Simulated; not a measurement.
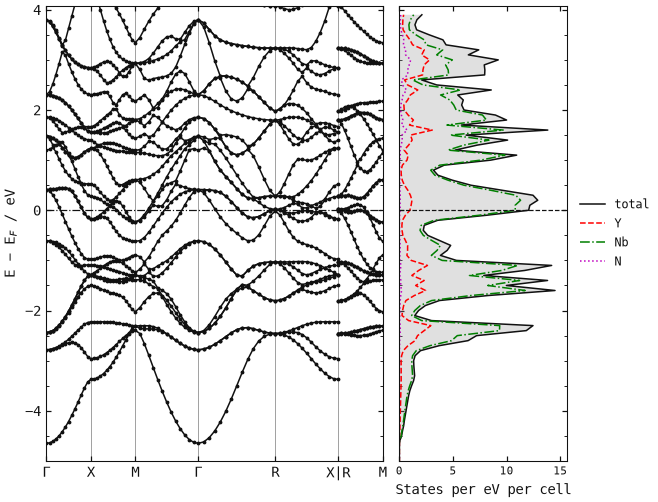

Band structure and density of states. Energies are counted from the Fermi level. The partial curves are projected on Löwdin-orthogonalised atomic shells.

The input:

```
crystal:
  lattice:
    - [5.0617441299, 0.0, 0.0]
    - [0.0, 5.0617441299, 0.0]
    - [0.0, 0.0, 5.0617441299]
  atoms:
    - { symbol: "Y", position: [0.5, 0.5, 0.5] }
    - { symbol: Nb, position: [0.2156839794, 0.2156839794, 0.2156839794] }
    - { symbol: Nb, position: [0.2156839794, 0.7843160206, 0.7843160206] }
    - { symbol: Nb, position: [0.7843160206, 0.7843160206, 0.2156839794] }
    - { symbol: Nb, position: [0.7843160206, 0.2156839794, 0.7843160206] }
    - { symbol: "N", position: [0.0, 0.0, 0.0] }
basis:
  ecutwfc: 420
kpoints:
  mp_grid: { grid: [8, 8, 8] }
  band_path:
    path:
      - [[0.0, 0.0, 0.0], [0.0, 0.5, 0.0], [0.5, 0.5, 0.0], [0.0, 0.0, 0.0], [0.5, 0.5, 0.5], [0.0, 0.5, 0.0]]
      - [[0.5, 0.5, 0.5], [0.5, 0.5, 0.0]]
    npoints: 14
hamiltonian:
  xc: pbe
scf:
  occupations: { method: gaussian, width: 0.1 }
  n_extra_bands: 15
output:
  forces: true
  stress: true
  eigenvalues: true
  populations: true
  dos: { projected: true, de: 0.02, nscf_kmesh: { grid: [10, 10, 10] } }
  bader: true
  write_density: true
  write_potential: true
  elf: true
  volumetric_format: npy
```

Launched with:
```bash
dft run input.yaml --threads 1 --pin off --max-ram 2560MiB --backend cpu --events-out ev --progress --plain --runs-dir out
```

Q: Metal, semiconductor or insulator?

A: A metal: 4 bands cross the Fermi level along this path.

Q: What is the density of states at the Fermi level?

A: The density of states at the Fermi level isn't well fixed here: it changes fast, and within 0.3 eV it runs from 2.3 to 13 per eV and cell.

The structure is an invented one, so it need not be a known or stable phase. The run has no spin polarisation, and a density of states this high at the Fermi level may favour a magnetic state.

Run time: the PBE single point behind this (6 atoms in its input) took 2.9 min of wall time on one thread of Arm Neoverse V1, with a peak memory of 0.58 GiB. The host was shared with other jobs. The program was a development build.
